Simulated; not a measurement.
A series of calculations on CH4BClS

## 1. Relaxation

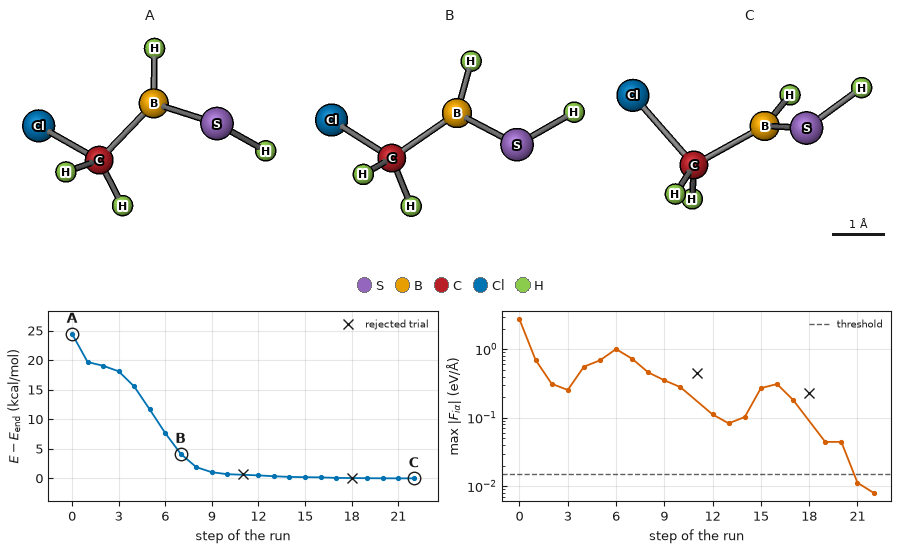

Frames of a relaxation of CH₄BClS, marked on the history of the run. Style: ball-and-stick. Shown at a tilt.

The run was meant to prepare an end point of a later path (torsion) calculation, from a guessed geometry; whether the relaxed structure still is that end point isn't judged here.

All numbers below come from RKS PBE/def2-SVP. (no spin polarisation; force threshold 0.015 eV/Å; at most 40 steps)

**What happens along the run?**

An H atom moves most after the best rigid fit: 1.41 Å. By element the largest moves are H 1.41 Å, Cl 1.06 Å, B 0.55 Å, S 0.23 Å, C 0.14 Å. Some distances before and after: H–S 1.440 → 1.363 Å, C–H 1.166 → 1.107 Å, C–H 1.058 → 1.109 Å, B–S 1.832 → 1.788 Å. Bond angles that change, for instance: B–C–H 108.3° → 116.4°, B–C–Cl 109.9° → 103.1°, B–S–H 93.2° → 98.2°. Among other motions, groups turn about B–S by about 90°, B–C by about 65°. Over 20 accepted moves (22 points after the start) the energy falls by 24.5 kcal/mol. The largest force component goes from 2.7 to 0.008 eV/Å. The line search rejected the trial steps at points 11, 18 of the run, counted from 0. From step 0 to 7: an H atom moves most (0.82 Å), energy −20.3 kcal/mol. From step 7 to 22: an H atom moves most (0.94 Å), energy −4.13 kcal/mol.

```tsv
step	E − E(0), kcal/mol	largest force component, eV/Å	note
0	0.00	2.7287	
1	-4.77	0.6993	
2	-5.40	0.3131	
3	-6.34	0.2547	
4	-8.91	0.5565	
5	-12.79	0.6890	
6	-16.80	1.0063	
7	-20.33	0.7264	
8	-22.57	0.4596	
9	-23.42	0.3527	
10	-23.75	0.2797	
11	-23.71	0.4522	rejected
12	-23.96	0.1117	
13	-24.10	0.0829	
14	-24.21	0.1027	
15	-24.26	0.2709	
16	-24.29	0.3109	
17	-24.38	0.1824	
18	-24.32	0.2325	rejected
19	-24.43	0.0444	
20	-24.45	0.0444	
21	-24.46	0.0113	
22	-24.46	0.0080
```

## 2. Relaxation

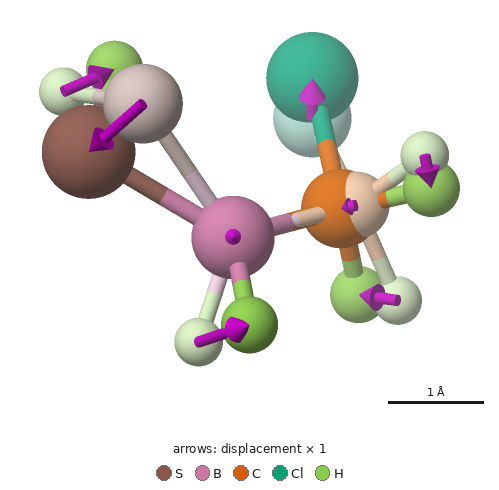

A relaxation of CH₄BClS. The starting structure is drawn faded, the final one solid; purple arrows show the displacements, at their true length. The two geometries are superimposed by the best rigid fit.

Style: ball-and-stick. Shown from a free direction.

The run was meant to prepare an end point of a later path (torsion) calculation, from a guessed geometry; whether the relaxed structure still is that end point isn't judged here.

Level of theory: RKS PBE/def2-SVP. Set-up: no spin polarisation; force threshold 0.015 eV/Å; at most 40 steps.

**What did the optimiser do to the structure, and how much energy did it gain?**

After 13 accepted moves (14 points after the start) the energy has fallen by 1.297 eV. The largest force component goes from 3.2 to 0.0049 eV/Å. The line search rejected the trial step at point 10 of the run, counted from 0. The largest move after the best rigid fit is that of an H atom, 0.92 Å. Largest moves by element: H 0.92 Å, S 0.87 Å, Cl 0.51 Å, C 0.18 Å, B 0.14 Å. Some distances before and after: H–S 1.440 → 1.374 Å, B–S 1.832 → 1.774 Å, C–H 1.166 → 1.111 Å, C–H 1.058 → 1.111 Å. Bond angles that change, for instance: S–B–C 118.3° → 125.2°, B–C–Cl 109.9° → 116.6°, H–C–H 110.4° → 106.0°. Among other motions, groups turn about B–S by about 90°, B–C by about 60°.

## 3. Path

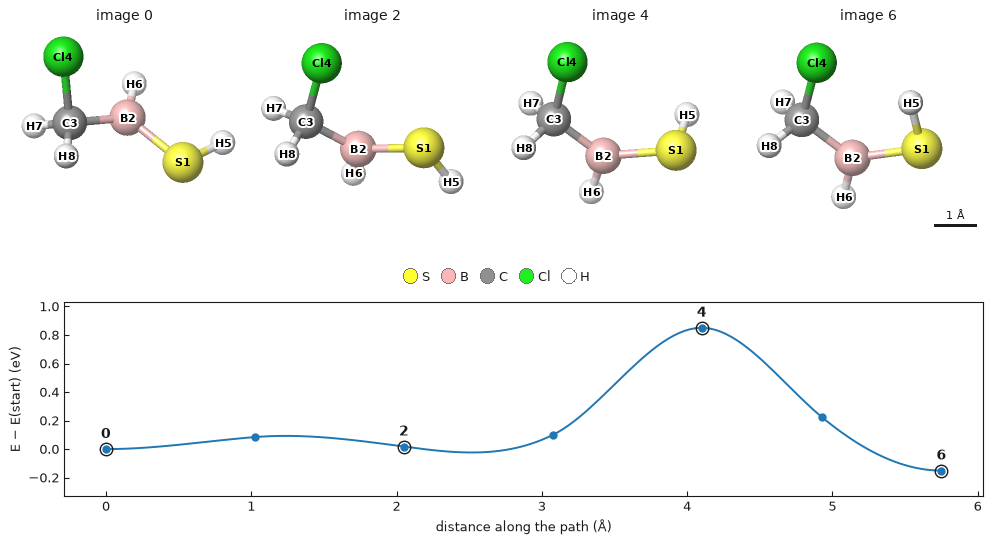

A nudged-elastic-band calculation for CH4BClS. Images are numbered from 0 (start) to 6 (end). The picture is a ball-and-stick view, seen at a tilt.

Theory: RKS PBE/def2-SVP. Settings: 5 movable images; climbing image; force threshold 0.03 eV/Å; iteration limit 60; starting path through a guess of the saddle point.

Question: Describe the mechanism and the energy profile.

Answer: The path has more than one stage, and so few images may leave a stage unresolved. No bond forms or breaks between the ends. Bond angles that change up to the highest image, for instance: B2–C3–Cl4 103.1° → 119.1°, B2–C3–H8 116.4° → 106.6°. The energy climbs by 0.85 eV to image 4 and then falls by 1.00 eV, so the end point sits at −0.15 eV. The profile has 2 maxima (images 1, 4) with a dip at image 2 (+0.02 eV), so the process runs in steps. The band converged in 39 iterations. The largest component of the band force went from 170 to 0.02 eV/Å. The climbing image converged on the top of the path. Its vibrational analysis gives one imaginary mode (656i cm⁻¹), as a transition state must have.

The run took 7.5 min on 1 thread of Intel(R) Xeon(R) Processor @ 2.70GHz, on a shared host, peak memory 0.13 GiB.
